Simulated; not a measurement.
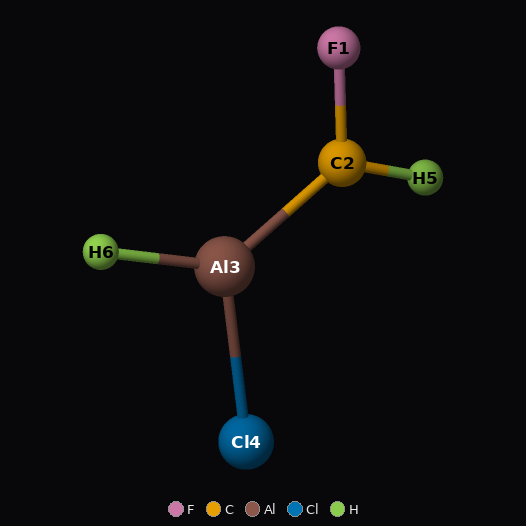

The atoms are numbered. State: charge −1, singlet. The computed structure is the end point of a PBE0-D4/def2-TZVPD optimisation. No frequency run is at hand to confirm it as a minimum.

Give the bond lengths.

| bond | length (Å) |
| --- | --- |
| F1–C2 | 1.408 |
| C2–Al3 | 1.834 |
| C2–H5 | 1.091 |
| Al3–Cl4 | 2.192 |
| Al3–H6 | 1.601 |

The PBE0-D4/def2-TZVPD relaxation behind this (6 atoms in its input) took 40 s of wall time on 2 threads of Intel Xeon Platinum 8375C. The host was shared, so the time is rough. The program was a development build.
